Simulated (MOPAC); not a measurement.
# PM6-DH2X (COSMO toluene, electric field (1, 0.5, 1.5) V/angstrom) run of GeNH5 (SMILES [NH2][GeH3])

Aim: the vertical singlet–triplet gap of GeNH5 at PM6-DH2X (COSMO toluene, electric field (1, 0.5, 1.5) V/angstrom), from 2 runs. 

Program for the calculation: MOPAC 23.2.5.

4 further runs of the same task are left out: 1 that didn't finish, 3 set aside as unsound or not needed.

### 1 The molecule

GeNH5: 7 atoms, total charge 0, spin state singlet. As SMILES, `[NH2][GeH3]`. The shape is that of a PBE0-D4/def2-TZVP optimisation.

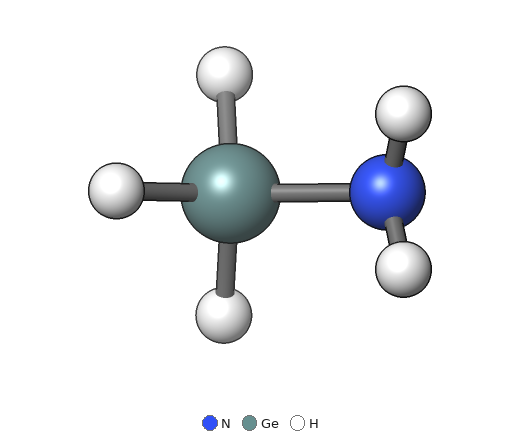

Viewed from a chosen angle; nitrogen blue, germanium teal, hydrogen white.

### 2 The charge distribution at PM6-DH2X (COSMO toluene, electric field (1, 0.5, 1.5) V/angstrom)

calc.mop reads:

```
PM6-DH2X FIELD=(1.0,0.5,1.5) ITRY=70 SUPER EPS=2.37 SHIFT=-20 1SCF VECTORS PRTINT AUX(PRECISION=9) THREADS=1


N
Ge 1 r2
H 1 r3 2 a3
H 1 r4 3 a4 2 d4
H 2 r5 1 a5 3 d5
H 2 r6 5 a6 1 d6
H 2 r7 5 a7 6 d7

r2 1.842958
r3 1.011073
a3 113.656510
r4 1.011076
a4 108.015460
d4 -126.999330
r5 1.536082
a5 106.835820
d5 178.046740
r6 1.547735
a6 108.778530
d6 -124.120790
r7 1.536045
a7 111.071180
d7 -119.646910
```

Started as:

```bash
mopac calc.mop
```

calc.out, cut to the lines that bear on the results:

```text
MOPAC v23.2.5
PM6-DH2X CALCULATION RESULTS
[...]
           Empirical Formula: H5 N Ge  =     7 atoms
      MOLECULAR POINT GROUP   :   Cs
[...]
          *                 WARNING                   *
          *                                           *
[...]
          *              END OF WARNING               *
          *                                           *
[...]
     SCF FIELD WAS ACHIEVED
[...]
          FINAL HEAT OF FORMATION =          2.98028 KCAL/MOL =      12.46951 KJ/MOL
          VAN DER WAALS AREA      =         92.22 SQUARE ANGSTROMS
          DIELECTRIC ENERGY       =         -0.16200 EV
          COSMO AREA              =         92.22 SQUARE ANGSTROMS
          COSMO VOLUME            =         78.36 CUBIC ANGSTROMS
          IONIZATION POTENTIAL    =         10.015539 EV
          HOMO LUMO ENERGIES (EV) =        -10.016 -0.486
          NO. OF FILLED LEVELS    =          7
          MOLECULAR WEIGHT        =         91.6362         POINT GROUP:  Cs
[...]
                             CARTESIAN COORDINATES
   1    N        0.000000000     0.000000000     0.000000000
   2   Ge        1.842958000     0.000000000     0.000000000
   3    H       -0.405695703     0.926109933     0.000000000
   4    H       -0.404543884    -0.518602960    -0.767899664
   5    H        2.287853790    -1.469389133     0.050112092
   6    H        2.485395867     0.673182888    -1.236762716
   7    H        2.289406098     0.755484706     1.260698694
[...]
              NET ATOMIC CHARGES AND DIPOLE CONTRIBUTIONS
  ATOM NO.   TYPE          CHARGE      No. of ELECS.   s-Pop       p-Pop
    1          N          -0.614624        5.6146     1.60344     4.01119
    2         Ge          -0.054291        4.0543     1.18704     2.86726
    3          H           0.233326        0.7667     0.76667
    4          H           0.326152        0.6738     0.67385
    5          H           0.105524        0.8945     0.89448
    6          H           0.112856        0.8871     0.88714
    7          H          -0.108944        1.1089     1.10894
 DIPOLE           X         Y         Z       TOTAL
 POINT-CHG.    -0.260    -0.550    -2.508     2.580
 HYBRID        -0.188     0.633    -0.717     0.975
 SUM           -0.448     0.083    -3.225     3.257
[...]
 * JOB ENDED NORMALLY *
[...]
```

Run time: 0.04 s. Hardware: 1 thread of Arm Neoverse N1, shared host.

Atomic charges (e):

```tsv
atom	program's own
N1	-0.615
Ge2	-0.054
H3	+0.233
H4	+0.326
H5	+0.106
H6	+0.113
H7	-0.109
```

### 3 The triplet

run.mop reads:

```
PM6-DH2X PRTINT 1SCF SUPER EPS=2.37 FIELD=(1.0,0.5,1.5) TRIPLET ++
ITRY=70 SHIFT=-20 OPEN(2,2) VECTORS AUX(PRECISION=6) T=10M THREADS=1
properties of GeH5N

N
Ge 1 r2
H 1 r3 2 a3
H 1 r4 3 a4 2 d4
H 2 r5 1 a5 3 d5
H 2 r6 5 a6 1 d6
H 2 r7 5 a7 6 d7

r2 1.842958
r3 1.011073
a3 113.656510
r4 1.011076
a4 108.015460
d4 -126.999330
r5 1.536082
a5 106.835820
d5 178.046740
r6 1.547735
a6 108.778530
d6 -124.120790
r7 1.536045
a7 111.071180
d7 -119.646910
```

Started as:

```bash
mopac run.mop
```

run.out, cut to the lines that bear on the results:

```text
MOPAC v23.2.5
PM6-DH2X CALCULATION RESULTS
[...]
           Empirical Formula: H5 N Ge  =     7 atoms
      MOLECULAR POINT GROUP   :   Cs
[...]
          *                 WARNING                   *
          *                                           *
[...]
          *              END OF WARNING               *
          *                                           *
[...]
     SCF FIELD WAS ACHIEVED
[...]
          FINAL HEAT OF FORMATION =         55.04481 KCAL/MOL =     230.30748 KJ/MOL
          VAN DER WAALS AREA      =         92.22 SQUARE ANGSTROMS
          DIELECTRIC ENERGY       =         -0.21184 EV
          COSMO AREA              =         92.22 SQUARE ANGSTROMS
          COSMO VOLUME            =         78.36 CUBIC ANGSTROMS
          NO. OF FILLED LEVELS    =          6
[...]
                             CARTESIAN COORDINATES
   1    N        0.000000000     0.000000000     0.000000000
   2   Ge        1.842958000     0.000000000     0.000000000
   3    H       -0.405695703     0.926109933     0.000000000
   4    H       -0.404543884    -0.518602960    -0.767899664
   5    H        2.287853790    -1.469389133     0.050112092
   6    H        2.485395867     0.673182888    -1.236762716
   7    H        2.289406098     0.755484706     1.260698694
[...]
              NET ATOMIC CHARGES AND DIPOLE CONTRIBUTIONS
  ATOM NO.   TYPE          CHARGE      No. of ELECS.   s-Pop       p-Pop
    1          N          -0.237662        5.2377     1.59758     3.64008
    2         Ge          -0.658280        4.6583     1.18741     3.47087
    3          H           0.236024        0.7640     0.76398
    4          H           0.330714        0.6693     0.66929
    5          H           0.161467        0.8385     0.83853
    6          H           0.237832        0.7622     0.76217
    7          H          -0.070096        1.0701     1.07010
 DIPOLE           X         Y         Z       TOTAL
 POINT-CHG.    -3.087    -0.399    -3.018     4.336
 HYBRID        -0.634     0.254     0.094     0.689
 SUM           -3.720    -0.145    -2.925     4.735
[...]
 * JOB ENDED NORMALLY *
[...]
```

It took 0.04 s on 1 thread of Arm Neoverse N1, shared host.

Atomic charges (e):

```tsv
atom	program's own
N1	-0.238
Ge2	-0.658
H3	+0.236
H4	+0.331
H5	+0.161
H6	+0.238
H7	-0.070
```

### 4 Outcome

At PM6-DH2X (COSMO toluene, electric field (1, 0.5, 1.5) V/angstrom):

| quantity | value |
| --- | --- |
| singlet: dipole moment | 3.26 D |
| singlet: HOMO–LUMO gap | 9.53 eV |
| singlet: heat of formation | 3.0 kcal/mol |
| triplet: dipole moment | 4.73 D |
| triplet: heat of formation | 55.0 kcal/mol |
| vertical energy of the triplet above the singlet | 2.258 eV |

**Reading.** At this shape the triplet lies 2.26 eV (218 kJ/mol) above the singlet.
